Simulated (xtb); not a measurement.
Energy and gradient calculation, with input and output: CH$_{7}$AlN$_{2}$

System: CH$_{7}$AlN$_{2}$, SMILES C=[N][AlH2-][NH3+].
Method: GFN2-xTB (xtb 6.7.1).

The geometry comes from this level: GFN2-xTB.

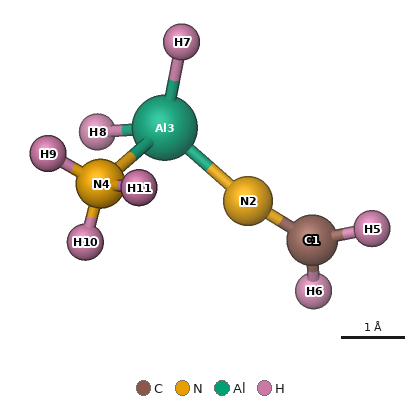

**Figure 1.** The input geometry (ball-and-stick view, seen at a tilt; atoms are numbered from 1 in the order of the input). Sticks mark near contacts. Bond lengths as drawn: Al–H 1.56 Å, Al–N 1.79 to 2.05 Å, C–H 1.10 Å, C–N 1.25 Å and H–N 1.02 Å.

The input (mol.xyz)
```
11

C     -0.897140     2.138390     0.356640
N     -0.327300     1.031280     0.362900
Al     0.639710    -0.415870     0.779700
N      0.235550    -1.468340    -0.938310
H     -0.437940     3.042350    -0.064150
H     -1.913710     2.287500     0.744330
H      2.189840    -0.323100     0.655640
H      0.054960    -1.409670     1.827110
H      0.691330    -2.373990    -0.992130
H     -0.769820    -1.603870    -1.001960
H      0.534520    -0.904700    -1.729780
```

Command:
```bash
xtb mol.xyz --grad --json > mol.out
```

Log
```
* xtb version 6.7.1
   ID    Z sym.   atoms
    1    6 C      1
    2    7 N      2, 4
    3   13 Al     3
    4    1 H      5-11

           -------------------------------------------------
          |                Calculation Setup                |
           -------------------------------------------------

          program call               : xtb mol.xyz --grad --json
          coordinate file            : mol.xyz
          omp threads                :                     1

           -------------------------------------------------
          |                 G F N 2 - x T B                 |
           -------------------------------------------------

      * Hamiltonian:
        H0-scaling (s, p, d)           1.850000    2.230000    2.230000
        zeta-weighting                 0.500000
      * Dispersion:
        s8                             2.700000
        a1                             0.520000
        a2                             5.000000
        s9                             5.000000
      * Repulsion:
        kExp                           1.500000    1.000000
        rExp                           1.000000
      * Coulomb:
        alpha                          2.000000
        third order                    shell-resolved
        anisotropic                    true
        a3                             3.000000
        a5                             4.000000
        cn-shift                       1.200000
        cn-exp                         4.000000
        max-rad                        5.000000

          ...................................................
          :                      SETUP                      :
          :.................................................:
          :  # basis functions                  29          :
          :  # atomic orbitals                  28          :
          :  # shells                           16          :
          :  # electrons                        24          :
          :  max. iterations                   250          :
          :  Hamiltonian                  GFN2-xTB          :
          :  restarted?                      false          :
          :  GBSA solvation                  false          :
          :  PC potential                    false          :
          :  electronic temp.          300.0000000     K    :
          :  accuracy                    1.0000000          :
          :  -> integral cutoff          0.2500000E+02      :
          :  -> integral neglect         0.1000000E-07      :
          :  -> SCF convergence          0.1000000E-05 Eh   :
          :  -> wf. convergence          0.1000000E-03 e    :
          :  Broyden damping             0.4000000          :
          :  net charge                          0          :
          :  unpaired electrons                  0          :
          ...................................................

 iter      E             dE          RMSdq      gap      omega  full diag
   1    -12.5734804 -0.125735E+02  0.102E+01    2.85       0.0  T
   2    -12.7400411 -0.166561E+00  0.112E+01    2.46       1.0  T
   3    -12.7664674 -0.264264E-01  0.927E+00    2.50       1.0  T
   4    -12.7673429 -0.875458E-03  0.177E+00    2.05       1.0  T
   5    -12.7799382 -0.125953E-01  0.999E-01    2.48       1.0  T
   6    -12.7817918 -0.185359E-02  0.527E-01    2.31       1.0  T
   7    -12.7823009 -0.509097E-03  0.103E-01    2.37       1.0  T
   8    -12.7823079 -0.698702E-05  0.442E-02    2.37       1.0  T
   9    -12.7823097 -0.185804E-05  0.165E-02    2.38       1.8  T
  10    -12.7823099 -0.149454E-06  0.948E-03    2.38       3.2  T
  11    -12.7823101 -0.165744E-06  0.219E-03    2.38      13.8  T
  12    -12.7823101 -0.812831E-09  0.437E-04    2.38      69.0  T
  13    -12.7823101 -0.310228E-09  0.163E-04    2.38     185.1  T

   *** convergence criteria satisfied after 13 iterations ***

         #    Occupation            Energy/Eh            Energy/eV
      -------------------------------------------------------------
         1        2.0000           -0.6632321             -18.0475
       ...           ...                  ...                  ...
         6        2.0000           -0.5051099             -13.7447
         7        2.0000           -0.4952868             -13.4774
         8        2.0000           -0.4528003             -12.3213
         9        2.0000           -0.4479635             -12.1897
        10        2.0000           -0.4008191             -10.9068
        11        2.0000           -0.3607928              -9.8177
        12        2.0000           -0.3303603              -8.9896 (HOMO)
        13                         -0.2430007              -6.6124 (LUMO)
        14                         -0.1179503              -3.2096
        15                         -0.1046179              -2.8468
        16                         -0.0542052              -1.4750
        17                         -0.0443499              -1.2068
       ...                                ...                  ...
        28                          1.0156871              27.6383
      -------------------------------------------------------------
                  HL-Gap            0.0873596 Eh            2.3772 eV
             Fermi-level           -0.2866805 Eh           -7.8010 eV

 SCC (total)                   0 d,  0 h,  0 min,  0.005 sec
 SCC setup                      ...        0 min,  0.000 sec (  1.539%)
 Dispersion                     ...        0 min,  0.000 sec (  1.074%)
 classical contributions        ...        0 min,  0.000 sec (  0.194%)
 integral evaluation            ...        0 min,  0.001 sec ( 12.236%)
 iterations                     ...        0 min,  0.003 sec ( 59.571%)
 molecular gradient             ...        0 min,  0.001 sec ( 23.837%)
 printout                       ...        0 min,  0.000 sec (  1.287%)

         :::::::::::::::::::::::::::::::::::::::::::::::::::::
         ::                     SUMMARY                     ::
         :::::::::::::::::::::::::::::::::::::::::::::::::::::
         :: total energy             -12.617267096002 Eh    ::
         :: gradient norm              0.000340596640 Eh/a0 ::
         :: HOMO-LUMO gap              2.377176337207 eV    ::
         ::.................................................::
         :: SCC energy               -12.782302292219 Eh    ::
         :: -> isotropic ES            0.052188892212 Eh    ::
         :: -> anisotropic ES          0.017913227544 Eh    ::
         :: -> anisotropic XC          0.007856558375 Eh    ::
         :: -> dispersion             -0.005381939095 Eh    ::
         :: repulsion energy           0.165035196218 Eh    ::
         :: add. restraining           0.000000000000 Eh    ::
         :: total charge              -0.000000000000 e     ::
         :::::::::::::::::::::::::::::::::::::::::::::::::::::

           -------------------------------------------------
          |                Property Printout                |
           -------------------------------------------------

    * Orbital Energies and Occupations

         #    Occupation            Energy/Eh            Energy/eV
      -------------------------------------------------------------
         1        2.0000           -0.6632321             -18.0475
         2        2.0000           -0.6139647             -16.7068
         3        2.0000           -0.5709508             -15.5364
         4        2.0000           -0.5697589             -15.5039
         5        2.0000           -0.5412219             -14.7274
         6        2.0000           -0.5051099             -13.7447
         7        2.0000           -0.4952868             -13.4774
         8        2.0000           -0.4528003             -12.3213
         9        2.0000           -0.4479635             -12.1897
        10        2.0000           -0.4008191             -10.9068
        11        2.0000           -0.3607928              -9.8177
        12        2.0000           -0.3303603              -8.9896 (HOMO)
        13                         -0.2430007              -6.6124 (LUMO)
        14                         -0.1179503              -3.2096
        15                         -0.1046179              -2.8468
        16                         -0.0542052              -1.4750
        17                         -0.0443499              -1.2068
        18                         -0.0256288              -0.6974
        19                          0.0604627               1.6453
        20                          0.1131859               3.0799
        21                          0.1569591               4.2711
        22                          0.1578394               4.2950
        23                          0.1701724               4.6306
       ...                                ...                  ...
        28                          1.0156871              27.6383
      -------------------------------------------------------------
                  HL-Gap            0.0873596 Eh            2.3772 eV
             Fermi-level           -0.2866805 Eh           -7.8010 eV

     #   Z          covCN         q      C6AA      α(0)
     1   6          2.771     0.067    26.488     8.429
     2   7          1.694    -0.282    28.014     7.823
     3  13          3.308     0.262    95.768    19.942
     4   7          3.331    -0.301    27.739     7.822
     5   1          0.924     0.017     2.777     2.606
     6   1          0.923     0.017     2.778     2.607
     7   1          0.879    -0.192    10.268     5.016
     8   1          0.879    -0.192    10.268     5.016
     9   1          0.860     0.197     1.122     1.659
    10   1          0.860     0.204     1.088     1.634
    11   1          0.860     0.204     1.087     1.634

 Mol. C6AA /au·bohr⁶  :       1442.519408
 Mol. C8AA /au·bohr⁸  :      46233.105509
 Mol. α(0) /au        :         64.188126

Wiberg/Mayer (AO) data.
largest (>0.10) Wiberg bond orders for each atom

 ---------------------------------------------------------------------------
     #   Z sym  total        # sym  WBO       # sym  WBO       # sym  WBO
 ---------------------------------------------------------------------------
     1   6      3.964 --     2      1.983     5      0.950     6      0.950
     2   7      3.259 --     1      1.983     3      1.171
     3  13      3.569 --     2      1.171     7      0.880     8      0.880
                             4      0.484
     4   7      3.356 --     9      0.948    10      0.942    11      0.942
                             3      0.484
     5   1      1.000 --     1      0.950
     6   1      1.000 --     1      0.950
     7   1      0.963 --     3      0.880
     8   1      0.963 --     3      0.880
     9   1      0.961 --     4      0.948
    10   1      0.959 --     4      0.942
    11   1      0.959 --     4      0.942
 ---------------------------------------------------------------------------

Topologies differ in total number of bonds
Writing topology from bond orders to xtbtopo.mol

molecular dipole:
                 x           y           z       tot (Debye)
 q only:       -0.480      -0.697      -1.528
   full:       -0.647      -0.648      -1.789       5.107
molecular quadrupole (traceless):
                xx          xy          yy          xz          yz          zz
 q only:       -3.828      -0.620       4.295      -1.478       5.979      -0.467
  q+dip:       -4.288      -1.586       6.322      -2.374       6.549      -2.034
   full:       -6.909      -1.382       6.031      -0.566       9.906       0.879

           -------------------------------------------------
          | TOTAL ENERGY              -12.617267096002 Eh   |
          | GRADIENT NORM               0.000340596640 Eh/α |
          | HOMO-LUMO GAP               2.377176337207 eV   |
           -------------------------------------------------

------------------------------------------------------------------------
------------------------------------------------------------------------
 total:
 *  cpu-time:     0 d,  0 h,  0 min,  0.012 sec
 * ratio c/w:     1.000 speedup
 SCF:
 *  cpu-time:     0 d,  0 h,  0 min,  0.005 sec
 * ratio c/w:     1.000 speedup
```

Standard error
```
normal termination of xtb
```

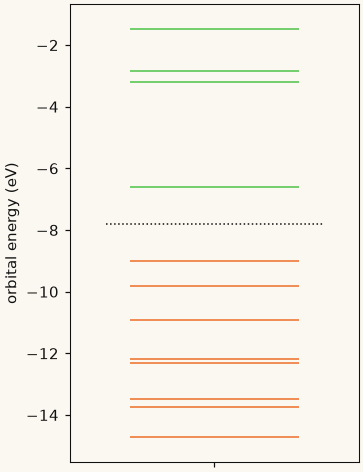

**Figure 2.** Orbital energies near the frontier; the dotted line parts filled from empty levels, and levels within 0.02 eV of each other stand side by side. Highest filled −8.99 eV, lowest empty −6.61 eV, 2.38 eV apart.

Summary

```csv
quantity,value
outcome,converged
electrons treated,24
total energy,−12.617267 hartree
dispersion energy,−0.005382 hartree
basis functions,29
largest force,0.011 eV/Å
HOMO,−8.99 eV
LUMO,−6.61 eV
dipole moment,5.11 D
hardware,"1 thread of Arm Neoverse V1, 24 GiB of memory available, shared host"
peak memory,0.073 GiB
```
